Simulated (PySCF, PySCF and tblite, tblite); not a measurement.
# C8H12: conformers and averaged spectra, part 2 of 2

PySCF and tblite. Atoms count from 0.

### Step 9. Couplings, conformer 1: B3LYP/pcSseg-1+pcJ-1

Job settings and geometry (Å):

```
{"job": {"xc": "B3LYP", "basis": {"default": "pcSseg-1", "H": "pcJ-1"}, "nuclei": ["H", "F", "P", "Si", "B"], "kind": "j"}, "charge": 0, "multiplicity": 1}
C      3.494783     0.619927     0.460739
C      2.359562     0.385297     0.108864
C      0.983923     0.106945    -0.291422
C      0.056769     1.297548     0.000593
C     -1.377259     1.001568    -0.421696
C     -1.903244    -0.272985     0.229111
C     -0.988046    -1.458382    -0.057127
C      0.447880    -1.174253     0.366992
H      4.502992     0.827380     0.767824
H      0.984812    -0.055298    -1.386765
H      0.438919     2.196861    -0.506958
H      0.093326     1.508956     1.083683
H     -1.416835     0.891904    -1.520723
H     -2.025217     1.857699    -0.173674
H     -2.927903    -0.486277    -0.115535
H     -1.967237    -0.121242     1.321609
H     -1.009604    -1.681698    -1.139312
H     -1.357137    -2.363461     0.451725
H      1.106399    -2.020911     0.118119
H      0.497969    -1.048902     1.462844
```

The program printed:

```text
coarse grid: 16128 points
cycle   1  E = -311.8641986015  dE =  8.078e-01  |g| = 5.122e-01  |ddm| = 3.858e+00
cycle   2  E = -311.8438345836  dE =  2.036e-02  |g| = 5.904e-01  |ddm| = 1.069e+00
cycle   3  E = -311.9351981948  dE = -9.136e-02  |g| = 8.348e-02  |ddm| = 5.856e-01
cycle   4  E = -311.9364644269  dE = -1.266e-03  |g| = 4.040e-02  |ddm| = 1.182e-01
cycle   5  E = -311.9367388639  dE = -2.744e-04  |g| = 2.406e-02  |ddm| = 4.286e-02
cycle   6  E = -311.9368786341  dE = -1.398e-04  |g| = 4.168e-03  |ddm| = 1.933e-02
cycle   7  E = -311.9368829792  dE = -4.345e-06  |g| = 5.018e-04  |ddm| = 4.159e-03
final grid: 154128 points
cycle   8  E = -312.0066488982  dE = -5.642e-05  |g| = 6.054e-03  |ddm| = 3.773e-02
cycle   9  E = -312.0066411223  dE =  7.776e-06  |g| = 8.173e-03  |ddm| = 1.207e-02
cycle  10  E = -312.0066580084  dE = -1.689e-05  |g| = 1.453e-03  |ddm| = 7.578e-03
cycle  11  E = -312.0066584368  dE = -4.283e-07  |g| = 6.471e-04  |ddm| = 1.459e-03
cycle  12  E = -312.0066585356  dE = -9.886e-08  |g| = 1.253e-04  |ddm| = 5.762e-04
cycle  13  E = -312.0066585394  dE = -3.802e-09  |g| = 2.911e-05  |ddm| = 1.478e-04
cycle  14  E = -312.0066585396  dE = -2.133e-10  |g| = 3.025e-06  |ddm| = 3.257e-05
converged SCF energy = -312.0066585396

Indirect spin-spin couplings (Hz)
  i      j    bonds     total        FC       PSO       DSO        SD
  8 H    9 H    4     -3.897    -3.677     1.174    -1.394         -
  8 H   12 H    6     -0.165    -0.025     0.652    -0.793         -
  8 H   13 H    6     -0.207    -0.072     0.642    -0.776         -
  8 H   16 H    6     -0.165    -0.024     0.653    -0.793         -
  8 H   17 H    6     -0.206    -0.071     0.642    -0.777         -
  9 H   10 H    3      4.007     3.996    -0.024     0.036         -
  9 H   11 H    3     13.030    13.366     2.175    -2.511         -
  9 H   13 H    4     -0.528    -0.336     1.181    -1.373         -
  9 H   15 H    5     -0.252    -0.028     1.164    -1.389         -
  9 H   17 H    4     -0.528    -0.336     1.181    -1.372         -
  9 H   18 H    3      4.007     3.995    -0.025     0.037         -
  9 H   19 H    3     13.030    13.366     2.175    -2.511         -
 10 H   11 H    2    -14.994   -15.029     1.734    -1.700         -
 10 H   12 H    3      4.038     4.076     0.058    -0.096         -
 10 H   13 H    3      3.432     3.513     0.199    -0.280         -
 10 H   14 H    4      1.389     1.595     1.442    -1.648         -
 10 H   15 H    4     -0.575    -0.363     1.218    -1.430         -
 10 H   17 H    5      0.376     0.625     1.441    -1.690         -
 10 H   18 H    4      1.762     1.978     1.495    -1.711         -
 10 H   19 H    4     -0.545    -0.340     1.232    -1.436         -
 11 H   12 H    3     14.455    14.830     2.196    -2.571         -
 11 H   13 H    3      4.085     4.130     0.083    -0.128         -
 11 H   14 H    4     -0.557    -0.344     1.222    -1.436         -
 11 H   16 H    5     -0.244    -0.005     1.203    -1.443         -
 11 H   18 H    4     -0.545    -0.341     1.232    -1.436         -
 12 H   13 H    2    -15.094   -15.089     1.850    -1.855         -
 12 H   14 H    3      4.058     4.114     0.108    -0.163         -
 12 H   15 H    3     14.202    14.589     2.235    -2.622         -
 12 H   17 H    4     -0.567    -0.347     1.246    -1.467         -
 12 H   19 H    5     -0.244    -0.005     1.203    -1.443         -
 13 H   14 H    3      3.328     3.426     0.255    -0.353         -
 13 H   15 H    3      4.104     4.160     0.104    -0.160         -
 13 H   16 H    4     -0.567    -0.346     1.246    -1.467         -
 13 H   17 H    4      1.432     1.644     1.466    -1.679         -
 13 H   18 H    5      0.376     0.624     1.441    -1.690         -
 14 H   15 H    2    -14.855   -14.844     1.873    -1.883         -
 14 H   16 H    3      4.057     4.112     0.108    -0.163         -
 14 H   17 H    3      3.325     3.424     0.255    -0.353         -
 14 H   18 H    4      1.390     1.596     1.442    -1.648         -
 14 H   19 H    4     -0.557    -0.344     1.223    -1.436         -
 15 H   16 H    3     14.201    14.588     2.235    -2.623         -
 15 H   17 H    3      4.106     4.162     0.105    -0.160         -
 15 H   18 H    4     -0.575    -0.363     1.218    -1.430         -
 16 H   17 H    2    -15.104   -15.099     1.849    -1.854         -
 16 H   18 H    3      4.036     4.074     0.058    -0.096         -
 16 H   19 H    3     14.454    14.829     2.196    -2.572         -
 17 H   18 H    3      3.434     3.515     0.199    -0.280         -
 17 H   19 H    3      4.085     4.130     0.083    -0.129         -
 18 H   19 H    2    -14.982   -15.016     1.735    -1.701         -
```

Wall time 65 s (1 thread of Arm Neoverse V1, shared host); peak memory 1.1 GiB.

In short: HOMO -7.30 eV, LUMO 0.95 eV; dipole 0.92 D.

### Step 10. Couplings, conformer 2: B3LYP/pcSseg-1+pcJ-1

Job settings and geometry (Å):

```
{"job": {"xc": "B3LYP", "basis": {"default": "pcSseg-1", "H": "pcJ-1"}, "nuclei": ["H", "F", "P", "Si", "B"], "kind": "j"}, "charge": 0, "multiplicity": 1}
C      2.724261    -0.405354     1.278593
C      1.950221    -0.195896     0.369831
C      1.004251     0.056098    -0.717692
C      0.218859     1.359848    -0.487139
C     -0.747043     1.238712     0.685404
C     -1.697505     0.058687     0.505820
C     -0.935922    -1.242858     0.274076
C      0.030519    -1.122680    -0.898163
H      3.417120    -0.590405     2.077975
H      1.597042     0.164166    -1.642872
H     -0.345567     1.579826    -1.410362
H      0.919173     2.195382    -0.333444
H     -1.314262     2.176133     0.802761
H     -0.167284     1.104716     1.615496
H     -2.356267     0.252752    -0.360758
H     -2.359300    -0.035980     1.381867
H     -1.637574    -2.074187     0.098358
H     -0.365813    -1.500914     1.183784
H     -0.536829    -0.950642    -1.829726
H      0.596776    -2.056727    -1.036321
```

The program printed:

```text
coarse grid: 16128 points
cycle   1  E = -311.8614401395  dE =  8.048e-01  |g| = 5.186e-01  |ddm| = 3.805e+00
cycle   2  E = -311.8333067048  dE =  2.813e-02  |g| = 6.208e-01  |ddm| = 1.086e+00
cycle   3  E = -311.9336847355  dE = -1.004e-01  |g| = 9.371e-02  |ddm| = 6.723e-01
cycle   4  E = -311.9349101169  dE = -1.225e-03  |g| = 5.714e-02  |ddm| = 1.313e-01
cycle   5  E = -311.9356131135  dE = -7.030e-04  |g| = 2.148e-02  |ddm| = 4.962e-02
cycle   6  E = -311.9357246060  dE = -1.115e-04  |g| = 4.193e-03  |ddm| = 1.875e-02
cycle   7  E = -311.9357291800  dE = -4.574e-06  |g| = 4.790e-04  |ddm| = 4.935e-03
final grid: 154128 points
cycle   8  E = -312.0056565131  dE = -5.617e-05  |g| = 6.178e-03  |ddm| = 3.781e-02
cycle   9  E = -312.0056481458  dE =  8.367e-06  |g| = 8.434e-03  |ddm| = 1.344e-02
cycle  10  E = -312.0056659191  dE = -1.777e-05  |g| = 1.531e-03  |ddm| = 8.782e-03
cycle  11  E = -312.0056663971  dE = -4.780e-07  |g| = 6.368e-04  |ddm| = 1.461e-03
cycle  12  E = -312.0056664943  dE = -9.724e-08  |g| = 1.146e-04  |ddm| = 5.359e-04
cycle  13  E = -312.0056664975  dE = -3.163e-09  |g| = 3.004e-05  |ddm| = 1.480e-04
cycle  14  E = -312.0056664977  dE = -2.383e-10  |g| = 3.113e-06  |ddm| = 3.893e-05
converged SCF energy = -312.0056664977

Indirect spin-spin couplings (Hz)
  i      j    bonds     total        FC       PSO       DSO        SD
  8 H    9 H    4     -4.122    -3.895     1.198    -1.425         -
  8 H   10 H    5     -0.379    -0.158     1.072    -1.293         -
  8 H   12 H    6     -0.196    -0.033     0.684    -0.847         -
  8 H   13 H    6     -0.154    -0.064    -0.100     0.010         -
  8 H   14 H    7     -0.204    -0.029     0.836    -1.011         -
  8 H   16 H    6     -0.196    -0.033     0.684    -0.847         -
  8 H   17 H    6     -0.154    -0.064    -0.100     0.010         -
  8 H   18 H    5     -0.379    -0.158     1.071    -1.292         -
  9 H   10 H    3      4.991     4.941    -0.221     0.270         -
  9 H   11 H    3      3.078     3.108     0.126    -0.157         -
  9 H   12 H    4      0.744     0.937     1.428    -1.620         -
  9 H   13 H    4     -0.808    -0.578     1.319    -1.549         -
  9 H   15 H    5      0.489     0.736     1.444    -1.691         -
  9 H   16 H    4      0.742     0.935     1.427    -1.620         -
  9 H   17 H    4     -0.808    -0.578     1.319    -1.548         -
  9 H   18 H    3      4.999     4.949    -0.221     0.271         -
  9 H   19 H    3      3.070     3.101     0.127    -0.158         -
 10 H   11 H    2    -14.446   -14.452     1.806    -1.800         -
 10 H   12 H    3      3.949     4.003     0.101    -0.155         -
 10 H   13 H    3     14.659    15.031     2.182    -2.554         -
 10 H   15 H    4     -0.562    -0.342     1.234    -1.453         -
 10 H   17 H    5     -0.256    -0.012     1.196    -1.440         -
 10 H   19 H    4     -0.268    -0.071     1.210    -1.407         -
 11 H   12 H    3      3.443     3.515     0.173    -0.245         -
 11 H   13 H    3      3.985     4.007    -0.005    -0.017         -
 11 H   14 H    4     -0.583    -0.372     1.210    -1.421         -
 11 H   15 H    4      1.398     1.604     1.443    -1.649         -
 11 H   16 H    5      0.470     0.720     1.455    -1.705         -
 11 H   18 H    4     -0.271    -0.074     1.209    -1.406         -
 11 H   19 H    4      1.923     2.140     1.506    -1.723         -
 12 H   13 H    2    -15.103   -15.116     1.800    -1.787         -
 12 H   14 H    3      4.207     4.258     0.075    -0.125         -
 12 H   15 H    3      3.264     3.362     0.237    -0.335         -
 12 H   16 H    4      1.250     1.461     1.451    -1.663         -
 12 H   17 H    4     -0.612    -0.399     1.216    -1.429         -
 12 H   19 H    5      0.469     0.720     1.455    -1.705         -
 13 H   14 H    3     14.438    14.810     2.190    -2.562         -
 13 H   15 H    3      4.207     4.246     0.040    -0.080         -
 13 H   16 H    4     -0.613    -0.400     1.216    -1.429         -
 13 H   18 H    5     -0.256    -0.011     1.196    -1.441         -
 14 H   15 H    2    -14.765   -14.761     1.847    -1.851         -
 14 H   16 H    3      4.206     4.256     0.076    -0.127         -
 14 H   17 H    3     14.454    14.826     2.190    -2.562         -
 14 H   19 H    4     -0.586    -0.375     1.211    -1.422         -
 15 H   16 H    3      3.263     3.361     0.238    -0.336         -
 15 H   17 H    3      4.212     4.251     0.040    -0.079         -
 15 H   18 H    4     -0.565    -0.345     1.234    -1.454         -
 15 H   19 H    4      1.396     1.602     1.443    -1.649         -
 16 H   17 H    2    -15.103   -15.116     1.800    -1.787         -
 16 H   18 H    3      3.954     4.008     0.100    -0.155         -
 16 H   19 H    3      3.434     3.507     0.173    -0.245         -
 17 H   18 H    3     14.661    15.033     2.182    -2.554         -
 17 H   19 H    3      4.003     4.025    -0.008    -0.014         -
 18 H   19 H    2    -14.454   -14.459     1.806    -1.800         -
```

Wall time 75 s (1 thread of Arm Neoverse V1, shared host); peak memory 1.1 GiB.

In short: HOMO -7.30 eV, LUMO 0.74 eV; dipole 0.66 D.

### Step 11. Averages: properties at PBE0/pcSseg-1

Job settings and geometry (Å):

```
{"job": {"study": "conf", "smiles": "C#CC1CCCCC1", "search": {"seed": 1746, "n_embed": 90, "ff_keep": 14, "window": 4.0, "nmax": 5, "temps": [180, 230, 298.15, 330, 400], "t_ref": 298.15, "order": 0.002, "geom": true}, "level": {"nmr": {"xc": "PBE0", "basis": "pcSseg-1"}, "sp": {"xc": "PBE0", "basis": "def2-TZVP"}, "j": {"xc": "B3LYP", "basis": {"default": "pcSseg-1", "H": "pcJ-1"}, "nuclei": ["H", "F", "P", "Si", "B"], "top": 4}}, "kind": "conf"}, "charge": 0, "multiplicity": 1}
C      3.494783     0.619927     0.460739
C      2.359562     0.385297     0.108864
C      0.983923     0.106945    -0.291422
C      0.056769     1.297548     0.000593
C     -1.377259     1.001568    -0.421696
C     -1.903244    -0.272985     0.229111
C     -0.988046    -1.458382    -0.057127
C      0.447880    -1.174253     0.366992
H      4.502992     0.827380     0.767824
H      0.984812    -0.055298    -1.386765
H      0.438919     2.196861    -0.506958
H      0.093326     1.508956     1.083683
H     -1.416835     0.891904    -1.520723
H     -2.025217     1.857699    -0.173674
H     -2.927903    -0.486277    -0.115535
H     -1.967237    -0.121242     1.321609
H     -1.009604    -1.681698    -1.139312
H     -1.357137    -2.363461     0.451725
H      1.106399    -2.020911     0.118119
H      0.497969    -1.048902     1.462844
```

The program printed:

```text
conformer  sym    E(xTB)   E(DFT)   G(298.15 K)  weight  dipole/D
    1     Cs      0.000    0.000    0.000   0.6457    1.023
    2     Cs      0.073    0.226    0.356   0.3543    0.752

mean shielding (ppm) by class
class atoms           180 K      230 K   298.15 K      330 K      400 K
  0 C  0            109.857    109.788    109.731    109.713    109.683
  1 C  1             92.724     92.749     92.769     92.776     92.786
  2 C  2            154.447    154.521    154.583    154.603    154.635
  3 C  3,7          149.591     149.65    149.699    149.714     149.74
  4 C  4,6          157.527    157.677    157.802    157.843    157.909
  5 C  5            156.402    156.372    156.348     156.34    156.327
  6 H  8             29.371     29.369     29.367     29.366     29.365
  7 H  9             29.138     29.116     29.098     29.093     29.083
  8 H  10,18         29.617     29.636     29.652     29.657     29.665
  9 H  11,19         29.954     29.937     29.922     29.917      29.91
 10 H  12,16           30.1     30.093     30.087     30.085     30.081
 11 H  13,17         29.602     29.594     29.588     29.586     29.583
 12 H  14            29.903     29.917      29.93     29.933      29.94
 13 H  15            30.056     30.038     30.023     30.018      30.01
```

The search (ETKDG and KDG, MMFF94s, GFN2-xTB) embedded 90 structures, kept 4 distinct ones after the force field and 4 after xTB; 2 were carried on (window 4.0 kcal/mol at the search's own energies). Energies: PBE0/def2-TZVP with D3(BJ).

The conformers at 298 K:

```
no.  group  mirror pair  ΔE xTB  ΔE DFT    ΔG  weight (%)  μ (D)     A, B, C (GHz)
  1     Cs           no    0.00    0.00  0.00        64.6   1.02  4.27, 1.39, 1.12
  2     Cs           no    0.07    0.23  0.36        35.4   0.75  3.02, 1.73, 1.54
```

Energies in kcal/mol. ΔG holds xTB vibrations and rotation, symmetry numbers and mirror pairs.

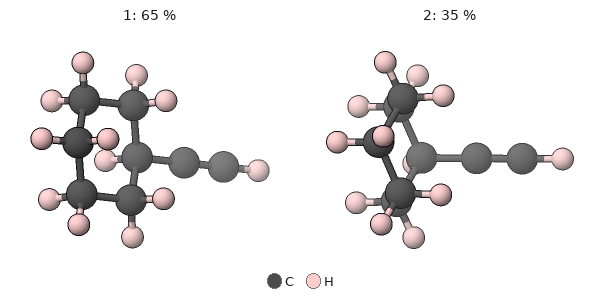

The conformers with their weights.

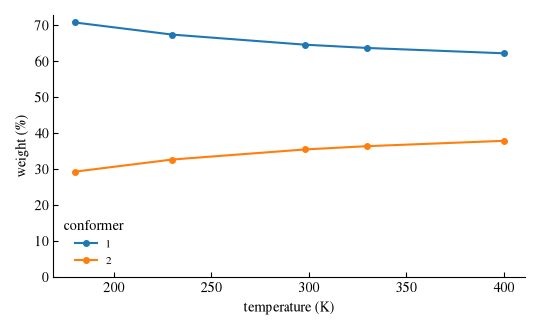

Weights against temperature.

Other ways of weighting, at the same temperature:

```
                      scheme    1   2  mean μ (D)
             DFT free energy   65  35        0.93
DFT energy, symmetry counted   59  41        0.91
            DFT energy alone   59  41        0.91
xTB energy, symmetry counted   53  47        0.90
             xTB free energy   58  42        0.91
       lowest conformer only  100   0        1.02
               equal weights   50  50        0.89
```

Shifts against references run at the same level (13C TMS 184.4, 1H TMS 31.27 ppm of shielding), by class of atoms, at 298 K:

```
   atoms                           environment  no. 1  no. 2  average
      C1                         alkyne carbon   91.9   91.2     91.6
      C0                terminal alkyne carbon   74.0   76.0     74.7
  C3, C7                     sp3 CH2 in a ring   35.3   33.6     34.7
      C2                    propargylic sp3 CH   30.6   28.4     29.8
      C5                     sp3 CH2 in a ring   27.8   28.6     28.1
  C4, C6                     sp3 CH2 in a ring   28.2   23.7     26.6
      H9      hydrogen on a propargylic sp3 CH   1.94   2.58     2.17
      H8  hydrogen on a terminal alkyne carbon   1.88   1.95     1.90
H13, H17      hydrogen on an sp3 CH2 in a ring   1.60   1.82     1.68
H10, H18      hydrogen on an sp3 CH2 in a ring   1.81   1.25     1.61
H11, H19      hydrogen on an sp3 CH2 in a ring   1.16   1.68     1.34
     H14      hydrogen on an sp3 CH2 in a ring   1.49   1.06     1.34
     H15      hydrogen on an sp3 CH2 in a ring   1.05   1.59     1.24
H12, H16      hydrogen on an sp3 CH2 in a ring   1.10   1.33     1.18
```

Couplings (Hz, B3LYP/pcSseg-1+pcJ-1; one pair named for each class), from conformers that hold 100 % of the weight:

```
   pair  bonds  no. 1  no. 2  average
H12–H13      2  -15.1  -15.1    -15.1
H14–H15      2  -14.9  -14.8    -14.8
H10–H11      2  -15.0  -14.4    -14.8
H11–H12      3   14.4    3.4     10.6
H12–H15      3   14.2    3.3     10.3
 H9–H11      3   13.0    3.1      9.5
H10–H13      3    3.4   14.7      7.4
H13–H14      3    3.3   14.4      7.3
 H9–H10      3    4.0    5.0      4.4
H13–H15      3    4.1    4.2      4.1
H12–H14      3    4.1    4.2      4.1
  H8–H9      4   -3.9   -4.1     -4.0
H10–H18      4    1.8    0.0      1.1
H13–H17      4    1.4    0.0      0.9
H10–H14      4    1.4    0.0      0.9
H11–H19      4    0.0    1.9      0.7
 H9–H13      4   -0.5   -0.8     -0.6
H12–H17      4   -0.6   -0.6     -0.6
H10–H15      4   -0.6   -0.6     -0.6
```

Effective distances for nuclear Overhauser effects, ⟨r⁻⁶⟩^(−1/6) over all pairs of two classes (Å): H14···H15 1.77; H10···H11 1.98; H12···H13 1.98; H9···H10 2.45; H12···H14 2.48; H13···H15 2.48; H13···H14 2.63; H9···H11 2.77.

### Step 12. Outcome

This closing draws on all 2 parts.

```
                           quantity                                                value
                         conformers  2; the first in weight is no. 1 (Cs), 65 % at 298 K
            root-mean-square dipole                                               0.94 D
averaged 13C shifts (PBE0/pcSseg-1)               91.6, 74.7, 34.7, 29.8, 28.1, 26.6 ppm
 averaged 1H shifts (PBE0/pcSseg-1)   2.17, 1.90, 1.68, 1.61, 1.34, 1.34, 1.24, 1.18 ppm
```

What this shows: At 298 K conformer 1 holds 65 % of the ensemble (71 % at 180 K, 62 % at 400 K). Among conformers over 5 %, H9 differs by 0.64 ppm, while the average moves by 0.06 ppm from 180 to 400 K. Among vicinal couplings, H10–H13 differs most between the conformers listed (3.4 for no. 1, 14.7 for no. 2; average 7.4 Hz).
